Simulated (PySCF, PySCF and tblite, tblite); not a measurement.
**C5H7Cl: a path driven as rotation about a bond, and NMR exchange**

How fast is rotation about a bond in C5H7Cl (`C=C(C)C(=C)Cl`), and when do the exchanging lines merge?

Programs: PySCF 2.14.0 with density-fitted response routines of our own, and tblite 0.8.0. All values are computed, except where a source is named. Atoms count from 0 throughout.

## 1. The starting structure

13 atoms, charge 0, multiplicity 1; geometry from: force field or distance geometry start.

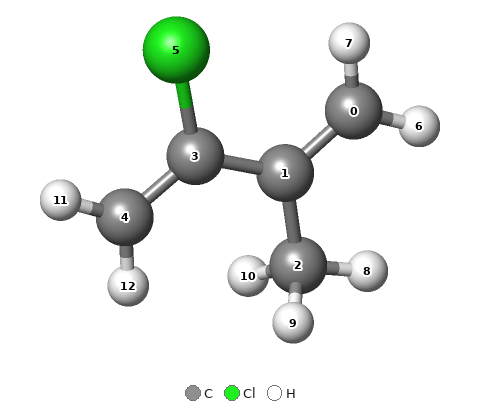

The starting geometry (carbon grey, chlorine green, hydrogen white), atoms numbered.

## 2. GFN2-xTB relaxation, start minimum

What the job is given:

```
{"job": {"xc": "GFN2-xTB", "basis": "xTB", "kind": "relax"}, "charge": 0, "multiplicity": 1}
C     -0.813300    -0.832500    -1.456300
C     -0.282600    -0.167400    -0.423600
C     -0.843800     1.169200    -0.031800
C      0.845700    -0.679200     0.370200
C      1.403100    -0.050700     1.427300
Cl     1.534100    -2.238000    -0.030300
H     -1.653100    -0.409400    -2.019400
H     -0.465300    -1.794000    -1.790700
H     -1.680000     1.461800    -0.684900
H     -1.244700     1.154200     0.993800
H     -0.096100     1.955900    -0.118400
H      2.231900    -0.489100     1.966900
H      1.059700     0.919600     1.779500
```

Started as:

```bash
> OMP_NUM_THREADS=1 python ens_run.py task.json out
```

One launch serves the whole session.

Output:

```text
step      E/eV     max force
  0    -510.79906    1.072
  1    -510.82338    0.600
  2    -510.83342    0.345
  3    -510.84172    0.268
  4    -510.84891    0.257
  5    -510.85245    0.180
  6    -510.85509    0.160
  7    -510.85670    0.114
  8    -510.85751    0.077
  9    -510.85799    0.067
 10    -510.85845    0.093
 11    -510.85900    0.108
 12    -510.85938    0.064
 13    -510.85965    0.043
 14    -510.85986    0.042
 15    -510.86005    0.054
 16    -510.86017    0.033
 17    -510.86022    0.022
 18    -510.86025    0.017
 19    -510.86028    0.023
 20    -510.86030    0.017
 21    -510.86031    0.008
 22    -510.86032    0.007
 23    -510.86033    0.008
 24    -510.86033    0.008
 25    -510.86033    0.003
 26    -510.86033    0.003
 27    -510.86034    0.005
 28    -510.86034    0.004
 29    -510.86034    0.002
```

Relaxing gained 0.061 eV and moved the atoms by 0.04 Å on average (rms).

## 3. Relaxed scan, rotation

What the job is given:

```
{"job": {"xc": "GFN2-xTB", "basis": "xTB", "coordinate": [["t", [0, 1, 3, 4], 0.25], ["t", [0, 1, 3, 5], 0.25], ["t", [2, 1, 3, 4], 0.25], ["t", [2, 1, 3, 5], 0.25]], "kind": "drive"}, "charge": 0, "multiplicity": 1}
C     -0.802026    -0.837447    -1.446647
C     -0.291569    -0.159605    -0.421194
C     -0.844788     1.178466    -0.022269
C      0.826523    -0.661918     0.376991
C      1.386969    -0.044080     1.412135
Cl     1.470673    -2.211228    -0.083437
H     -1.625452    -0.446261    -2.018771
H     -0.422634    -1.796694    -1.750595
H     -1.666826     1.452109    -0.677472
H     -1.211402     1.150196     1.002163
H     -0.075574     1.945500    -0.090559
H      2.209138    -0.482812     1.948600
H      1.042580     0.914258     1.753325
```

Output:

```text
point  coordinate     E/eV
  0    -75.100     -510.85443
  1    -60.200     -510.83533
  2    -45.300     -510.80463
  3    -30.200     -510.77273
  4    -15.000     -510.75517
  5      0.100     -510.75577
  6     15.300     -510.77575
  7     30.300     -510.80100
  8     45.100     -510.81777
  9     60.000     -510.82757
 10     74.900     -510.81577
 11     90.000     -510.80557
```

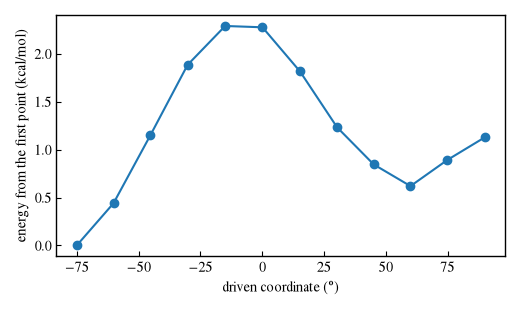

Energy along the scan.

## 4. Nudged elastic band, leg 1

The job, as its differences from that of step 3:

```diff
@@ -1,2 +1,2 @@
-{"job": {"xc": "GFN2-xTB", "basis": "xTB", "coordinate": [["t", [0, 1, 3, 4], 0.25], ["t", [0, 1, 3, 5], 0.25], ["t", [2, 1, 3, 4], 0.25], ["t", [2, 1, 3, 5], 0.25]], "kind": "drive"}, "charge": 0, "multiplicity": 1}
+{"job": {"xc": "GFN2-xTB", "basis": "xTB", "kind": "neb"}, "charge": 0, "multiplicity": 1}
 C     -0.802026    -0.837447    -1.446647
```

Output:

```text
image   E - E0 / eV
  0       0.0000
  1       0.0227
  2       0.0823
  3       0.1070
  4       0.0816
  5       0.0440
  6       0.0315
```

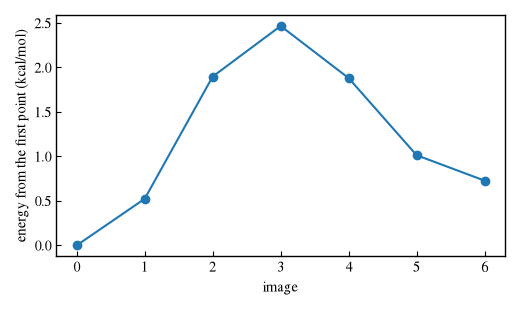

Energy along the band.

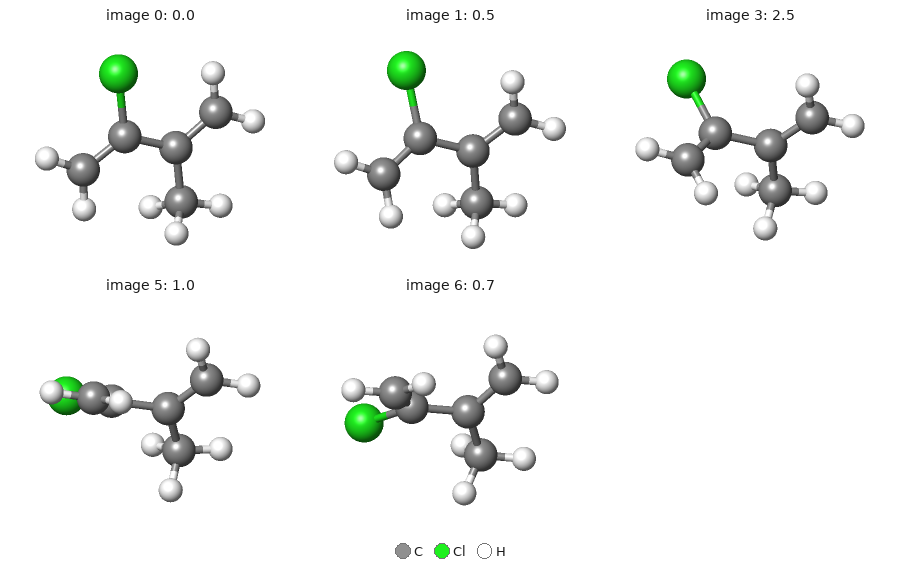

Images along the band, with energies in kcal/mol.

## 5. Saddle search, leg 1

What the job is given:

```
{"job": {"xc": "GFN2-xTB", "basis": "xTB", "kind": "saddle"}, "charge": 0, "multiplicity": 1}
C     -1.038136    -0.997165    -0.978907
C     -0.292273    -0.070067    -0.398552
C     -0.622538     1.392873    -0.399592
C      0.967928    -0.422059     0.292264
C      1.123559    -0.550388     1.597017
Cl     2.319422    -0.636743    -0.789217
H     -1.949379    -0.746492    -1.495332
H     -0.766892    -2.038503    -0.959657
H     -1.461125     1.599999    -1.059801
H     -0.879020     1.711686     0.611725
H      0.244171     1.970334    -0.718625
H      2.070970    -0.795601     2.041496
H      0.283313    -0.417874     2.257181
```

Output:

```text
step      E/eV     max force
  0    -510.75337   0.0581
  1    -510.75553   0.1326
  2    -510.75479   0.0300
  3    -510.75603   0.0653
  4    -510.75549   0.0140
  5    -510.75623   0.0227
  6    -510.75674   0.0181
  7    -510.75705   0.0531
  8    -510.75697   0.0076
  9    -510.75715   0.0168
 10    -510.75720   0.0083
 11    -510.75720   0.0000
lowest wavenumbers (cm-1): -49.7 141.3 177.9 201.3 296.8 405.0
```

Point group C1; 1 imaginary mode, 50i cm⁻¹, carried by C2, C0, C4, Cl5. Steps downhill from it reached both ends.

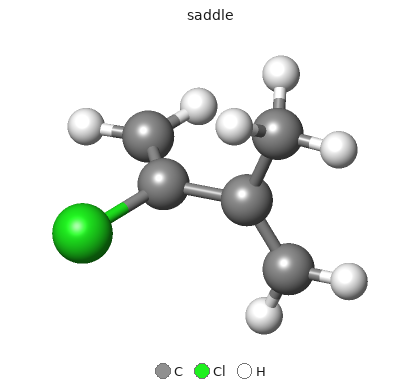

The saddle point.

## 6. Nudged elastic band, leg 2

What the job is given:

```
{"job": {"xc": "GFN2-xTB", "basis": "xTB", "kind": "neb"}, "charge": 0, "multiplicity": 1}
C     -1.123374    -0.937923    -0.572114
C     -0.279529     0.054348    -0.306491
C     -0.515958     1.456410    -0.779122
C      0.946921    -0.187243     0.463480
C      1.076458    -1.053203     1.459808
Cl     2.318173     0.782989     0.007394
H     -2.032074    -0.766152    -1.122819
H     -0.932018    -1.950577    -0.264305
H     -1.513100     1.554825    -1.198950
H     -0.403315     2.158610     0.045343
H      0.213029     1.722166    -1.543394
H      2.006078    -1.186456     1.983511
H      0.239425    -1.644765     1.783890
```

Output:

```text
image   E - E0 / eV
  0       0.0000
  1       0.0083
  2       0.0173
  3       0.0232
  4       0.0183
  5       0.0073
  6       0.0000
```

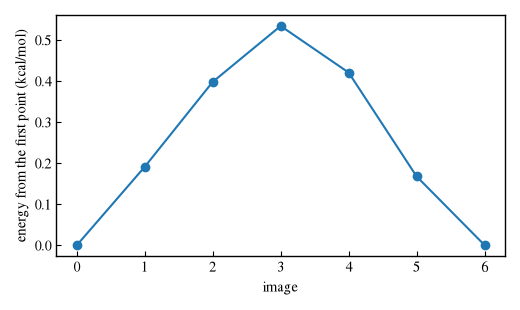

Energy along the band.

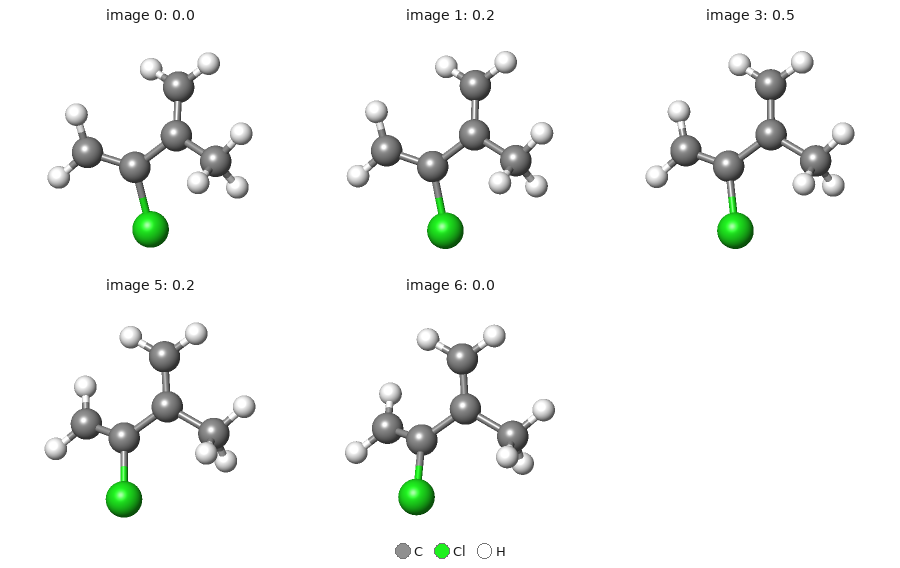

Images along the band, with energies in kcal/mol.

## 7. Saddle search, leg 2

What the job is given:

```
{"job": {"xc": "GFN2-xTB", "basis": "xTB", "kind": "saddle"}, "charge": 0, "multiplicity": 1}
C     -1.249417    -0.844382    -0.359727
C     -0.314191     0.094884    -0.230422
C     -0.442763     1.412017    -0.934146
C      0.881896    -0.113525     0.593274
C      1.191262    -1.201707     1.290757
Cl     2.004426     1.218474     0.651027
H     -2.120504    -0.676681    -0.968605
H     -1.190046    -1.802856     0.122323
H     -1.400657     1.480548    -1.441769
H     -0.357977     2.233795    -0.225778
H      0.353067     1.524330    -1.669465
H      2.097065    -1.263793     1.866084
H      0.547839    -2.061105     1.306448
```

Output:

```text
step      E/eV     max force
  0    -510.80562   0.0221
  1    -510.80686   0.1116
  2    -510.80685   0.0289
  3    -510.80737   0.0337
  4    -510.80740   0.0112
  5    -510.80741   0.0022
lowest wavenumbers (cm-1): -51.2 195.7 248.6 322.5 377.4 394.7
```

Point group Cs; 1 imaginary mode, 51i cm⁻¹, carried by C0, C2, C4, Cl5. Steps downhill from it reached both ends.

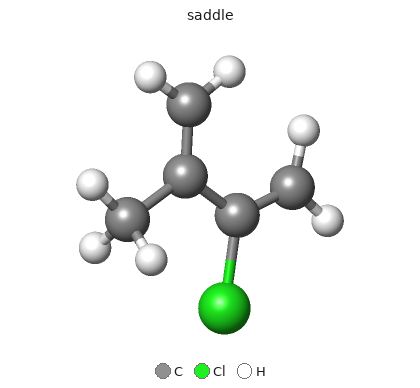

The saddle point.

## 8. DFT refinement, start: PBE0-D3(BJ)/def2-SVP

What the job is given:

```
{"job": {"xc": "PBE0", "basis": "def2-SVP", "kind": "refine"}, "charge": 0, "multiplicity": 1}
C     -0.802026    -0.837447    -1.446647
C     -0.291569    -0.159605    -0.421194
C     -0.844788     1.178466    -0.022269
C      0.826523    -0.661918     0.376991
C      1.386969    -0.044080     1.412135
Cl     1.470673    -2.211228    -0.083437
H     -1.625452    -0.446261    -2.018771
H     -0.422634    -1.796694    -1.750595
H     -1.666826     1.452109    -0.677472
H     -1.211402     1.150196     1.002163
H     -0.075574     1.945500    -0.090559
H      2.209138    -0.482812     1.948600
H      1.042580     0.914258     1.753325
```

Output:

```text
step      E/eV     max force
  0    -17802.76257   0.6470
  1    -17802.80506   0.1110
  2    -17802.80518   0.0102
```

Wall time 23 s (1 thread of AMD EPYC 7R13, shared host); peak memory 0.56 GiB.

Gain 0.043 eV; displacement 0.03 Å root mean square.

**DFT refinement, saddle of leg 1: PBE0-D3(BJ)/def2-SVP**

What the job is given:

```
{"job": {"xc": "PBE0", "basis": "def2-SVP", "kind": "refine"}, "charge": 0, "multiplicity": 1}
C     -1.025443    -0.993569    -0.985433
C     -0.286976    -0.064831    -0.398768
C     -0.618422     1.396374    -0.408271
C      0.966549    -0.413584     0.305055
C      1.098890    -0.573772     1.608799
Cl     2.338752    -0.581262    -0.753832
H     -1.934466    -0.745500    -1.506254
H     -0.748666    -2.033609    -0.965100
H     -1.548080     1.577992    -0.940224
H     -0.710164     1.765226     0.612385
H      0.182810     1.954718    -0.891059
H      2.040253    -0.817858     2.067417
H      0.244962    -0.470324     2.255285
```

Output:

```text
step      E/eV     max force
  0    -17802.54159   0.7157
  1    -17802.58032   0.1011
  2    -17802.57960   0.0595
  3    -17802.57877   0.0671
  4    -17802.57887   0.0348
  5    -17802.57906   0.0090
```

Run time: 43 s. Hardware: 1 thread of AMD EPYC 7R13, shared host; peak memory 0.58 GiB.

Gain 0.037 eV; displacement 0.10 Å root mean square.

DFT refinement, minimum 1: PBE0-D3(BJ)/def2-SVP:

What the job is given:

```
{"job": {"xc": "PBE0", "basis": "def2-SVP", "kind": "refine"}, "charge": 0, "multiplicity": 1}
C     -1.123374    -0.937923    -0.572114
C     -0.279529     0.054348    -0.306491
C     -0.515958     1.456410    -0.779122
C      0.946921    -0.187243     0.463480
C      1.076458    -1.053203     1.459808
Cl     2.318173     0.782989     0.007394
H     -2.032074    -0.766152    -1.122819
H     -0.932018    -1.950577    -0.264305
H     -1.513100     1.554825    -1.198950
H     -0.403315     2.158610     0.045343
H      0.213029     1.722166    -1.543394
H      2.006078    -1.186456     1.983511
H      0.239425    -1.644765     1.783890
```

Output:

```text
step      E/eV     max force
  0    -17802.66550   0.6434
  1    -17802.71770   0.1272
  2    -17802.72141   0.1473
  3    -17802.72252   0.0670
  4    -17802.72319   0.0889
  5    -17802.72239   0.0988
  6    -17802.72347   0.0327
  7    -17802.72350   0.0322
  8    -17802.72355   0.0101
```

Wall time 77 s (1 thread of AMD EPYC 7R13, shared host); peak memory 0.57 GiB.

Gain 0.058 eV; displacement 0.14 Å root mean square.

## 9. DFT refinement, saddle of leg 2: PBE0-D3(BJ)/def2-SVP

What the job is given:

```
{"job": {"xc": "PBE0", "basis": "def2-SVP", "kind": "refine"}, "charge": 0, "multiplicity": 1}
C     -1.258203    -0.838372    -0.349741
C     -0.313697     0.093343    -0.230961
C     -0.441813     1.410586    -0.934469
C      0.887018    -0.118749     0.584593
C      1.196672    -1.204651     1.285884
Cl     2.016763     1.206861     0.625807
H     -2.132004    -0.663764    -0.953004
H     -1.205540    -1.794877     0.136783
H     -1.368245     1.450705    -1.500567
H     -0.432830     2.227849    -0.214860
H      0.394310     1.559532    -1.616093
H      2.106012    -1.265655     1.856196
H      0.551557    -2.062809     1.310432
```

Output:

```text
step      E/eV     max force
  0    -17802.59611   0.6653
  1    -17802.64243   0.1054
  2    -17802.64271   0.0085
```

Wall time 30 s (1 thread of AMD EPYC 7R13, shared host); peak memory 0.57 GiB.

Relaxing gained 0.047 eV and moved the atoms by 0.02 Å on average (rms).

DFT refinement, end: PBE0-D3(BJ)/def2-SVP:

What the job is given:

```
{"job": {"xc": "PBE0", "basis": "def2-SVP", "kind": "refine"}, "charge": 0, "multiplicity": 1}
C     -1.398406    -0.679066    -0.075134
C     -0.337919     0.112747    -0.199371
C     -0.304331     1.263841    -1.157700
C      0.862780    -0.105295     0.616910
C      1.332461    -1.285174     0.999515
Cl     1.722118     1.334661     1.083157
H     -2.275926    -0.536700    -0.681867
H     -1.433268    -1.482370     0.639185
H     -1.184634     1.256095    -1.794203
H     -0.274345     2.206218    -0.612774
H      0.587914     1.211839    -1.779790
H      2.218338    -1.379320     1.601573
H      0.839347    -2.193159     0.702962
```

Output:

```text
step      E/eV     max force
  0    -17802.66634   0.6480
  1    -17802.71760   0.1318
  2    -17802.72152   0.1449
  3    -17802.72242   0.0479
  4    -17802.72307   0.0332
  5    -17802.72291   0.0925
  6    -17802.72326   0.0219
  7    -17802.72329   0.0123
```

Wall time 80 s (1 thread of AMD EPYC 7R13, shared host); peak memory 0.56 GiB.

Relaxing gained 0.057 eV and moved the atoms by 0.13 Å on average (rms).

## 10. Shieldings, start: BP86/pcSseg-1

What the job is given:

```
{"job": {"kind": "nmr", "xc": "BP86", "basis": "pcSseg-1", "pop": false}, "charge": 0, "multiplicity": 1}
C     -0.815719    -0.850641    -1.450349
C     -0.292758    -0.160590    -0.424892
C     -0.837131     1.182169    -0.026649
C      0.838353    -0.672171     0.369868
C      1.386186    -0.048777     1.421901
Cl     1.508932    -2.210847    -0.108240
H     -1.654771    -0.445180    -2.020726
H     -0.423665    -1.826550    -1.740694
H     -1.661751     1.475749    -0.689203
H     -1.217763     1.169762     1.007380
H     -0.060666     1.962008    -0.079829
H      2.224278    -0.488725     1.963506
H      1.002086     0.914279     1.760199
```

Output:

```text
coarse grid: 11400 points
cycle   1  E = -654.7933999995  dE =  4.563e-01  |g| = 5.086e-01  |ddm| = 3.453e+00
cycle   2  E = -654.7188753721  dE =  7.452e-02  |g| = 7.340e-01  |ddm| = 1.027e+00
cycle   3  E = -654.8556046299  dE = -1.367e-01  |g| = 1.607e-01  |ddm| = 6.639e-01
cycle   4  E = -654.8621719702  dE = -6.567e-03  |g| = 4.891e-02  |ddm| = 1.921e-01
cycle   5  E = -654.8627459493  dE = -5.740e-04  |g| = 1.985e-02  |ddm| = 7.548e-02
cycle   6  E = -654.8628339864  dE = -8.804e-05  |g| = 8.772e-03  |ddm| = 2.594e-02
cycle   7  E = -654.8628552571  dE = -2.127e-05  |g| = 2.256e-03  |ddm| = 1.046e-02
cycle   8  E = -654.8628566123  dE = -1.355e-06  |g| = 4.123e-04  |ddm| = 2.355e-03
final grid: 105392 points
cycle   9  E = -654.9093964105  dE = -4.744e-05  |g| = 5.963e-03  |ddm| = 4.271e-02
cycle  10  E = -654.9093915581  dE =  4.852e-06  |g| = 6.657e-03  |ddm| = 1.141e-02
cycle  11  E = -654.9094025049  dE = -1.095e-05  |g| = 1.290e-03  |ddm| = 7.245e-03
cycle  12  E = -654.9094027919  dE = -2.870e-07  |g| = 7.837e-04  |ddm| = 1.867e-03
cycle  13  E = -654.9094029230  dE = -1.311e-07  |g| = 1.914e-04  |ddm| = 8.225e-04
cycle  14  E = -654.9094029333  dE = -1.029e-08  |g| = 2.776e-05  |ddm| = 2.430e-04
cycle  15  E = -654.9094029333  dE = -7.219e-11  |g| = 2.245e-05  |ddm| = 4.010e-05
converged SCF energy = -654.9094029333

GIAO shielding tensors (ppm)
atom      isotropic    diamagn.    paramagn.     s11        s22        s33       span
  0 C       54.662     252.438    -197.775    -37.926     59.628    142.285    180.210
  1 C       34.479     257.983    -223.504    -72.378     31.514    144.300    216.678
  2 C      156.787     248.709     -91.921    143.594    147.872    178.896     35.301
  3 C       26.163     254.853    -228.690    -71.486     58.884     91.090    162.576
  4 C       63.588     254.089    -190.501    -27.806     74.212    144.358    172.163
  5 Cl     687.081    1147.679    -460.598    458.980    631.879    970.383    511.404
  6 H       25.879      30.134      -4.254     23.793     24.707     29.138      5.346
  7 H       25.298      30.758      -5.460     22.497     23.166     30.232      7.735
  8 H       29.392      29.673      -0.281     25.277     28.602     34.298      9.021
  9 H       29.243      30.127      -0.883     25.531     27.958     34.242      8.711
 10 H       29.278      30.137      -0.860     25.558     28.040     34.234      8.675
 11 H       25.792      28.947      -3.155     23.520     23.641     30.215      6.695
 12 H       25.841      32.052      -6.212     23.588     23.884     30.050      6.462
```

It took 26 s on 1 thread of AMD EPYC 7R13, shared host; peak memory 0.64 GiB.

This run: HOMO -6.08 eV, LUMO -2.18 eV; dipole 1.81 D.

## 11. Shieldings, saddle of leg 1: BP86/pcSseg-1

What the job is given:

```
{"job": {"kind": "nmr", "xc": "BP86", "basis": "pcSseg-1", "pop": false}, "charge": 0, "multiplicity": 1}
C     -1.015429    -0.998517    -1.046698
C     -0.287982    -0.076098    -0.408601
C     -0.642534     1.380185    -0.362667
C      0.968358    -0.455971     0.295372
C      1.123371    -0.507042     1.618038
Cl     2.314475    -0.802866    -0.760535
H     -1.935625    -0.726891    -1.571166
H     -0.709225    -2.047288    -1.071054
H     -1.572545     1.585647    -0.910445
H     -0.761763     1.723436     0.677520
H      0.167060     1.984461    -0.803205
H      2.078557    -0.771371     2.074833
H      0.273281    -0.287684     2.268609
```

Output:

```text
coarse grid: 11400 points
cycle   1  E = -654.7829198059  dE =  4.497e-01  |g| = 5.241e-01  |ddm| = 3.355e+00
cycle   2  E = -654.6901363793  dE =  9.278e-02  |g| = 7.852e-01  |ddm| = 1.083e+00
cycle   3  E = -654.8414112066  dE = -1.513e-01  |g| = 2.291e-01  |ddm| = 7.779e-01
cycle   4  E = -654.8558691016  dE = -1.446e-02  |g| = 4.350e-02  |ddm| = 2.420e-01
cycle   5  E = -654.8562805431  dE = -4.114e-04  |g| = 1.999e-02  |ddm| = 7.084e-02
cycle   6  E = -654.8563638969  dE = -8.335e-05  |g| = 7.503e-03  |ddm| = 2.544e-02
cycle   7  E = -654.8563784586  dE = -1.456e-05  |g| = 2.301e-03  |ddm| = 8.583e-03
cycle   8  E = -654.8563798332  dE = -1.375e-06  |g| = 5.443e-04  |ddm| = 2.274e-03
final grid: 105392 points
cycle   9  E = -654.9028059993  dE = -3.639e-05  |g| = 5.875e-03  |ddm| = 3.060e-02
cycle  10  E = -654.9027992575  dE =  6.742e-06  |g| = 7.029e-03  |ddm| = 1.127e-02
cycle  11  E = -654.9028109244  dE = -1.167e-05  |g| = 2.170e-03  |ddm| = 7.827e-03
cycle  12  E = -654.9028119465  dE = -1.022e-06  |g| = 8.879e-04  |ddm| = 2.325e-03
cycle  13  E = -654.9028121203  dE = -1.737e-07  |g| = 1.724e-04  |ddm| = 7.991e-04
cycle  14  E = -654.9028121277  dE = -7.443e-09  |g| = 4.179e-05  |ddm| = 2.155e-04
cycle  15  E = -654.9028121281  dE = -4.038e-10  |g| = 1.591e-05  |ddm| = 5.102e-05
converged SCF energy = -654.9028121281

GIAO shielding tensors (ppm)
atom      isotropic    diamagn.    paramagn.     s11        s22        s33       span
  0 C       56.702     251.736    -195.035    -44.327     70.130    144.302    188.629
  1 C       25.032     258.530    -233.498    -88.552     27.902    135.746    224.298
  2 C      151.089     246.768     -95.679    130.073    144.388    178.806     48.732
  3 C       23.475     257.159    -233.684    -87.498     56.596    101.326    188.825
  4 C       62.750     252.822    -190.072    -37.515     82.821    142.945    180.459
  5 Cl     598.388    1147.108    -548.720    377.357    477.887    939.920    562.563
  6 H       25.925      30.263      -4.339     23.194     25.423     29.157      5.963
  7 H       26.016      30.366      -4.350     22.384     25.061     30.603      8.219
  8 H       29.455      29.561      -0.105     26.099     27.898     34.369      8.270
  9 H       29.275      29.616      -0.341     25.653     28.335     33.836      8.182
 10 H       28.980      28.623       0.357     25.423     28.397     33.118      7.695
 11 H       25.798      29.199      -3.401     22.675     24.495     30.224      7.549
 12 H       26.069      31.293      -5.225     22.613     25.076     30.517      7.903
```

Run time: 27 s. Hardware: 1 thread of AMD EPYC 7R13, shared host; peak memory 0.6 GiB.

This run: HOMO -6.15 eV, LUMO -1.62 eV; dipole 1.62 D.

(Continued in part 2 of 2.)
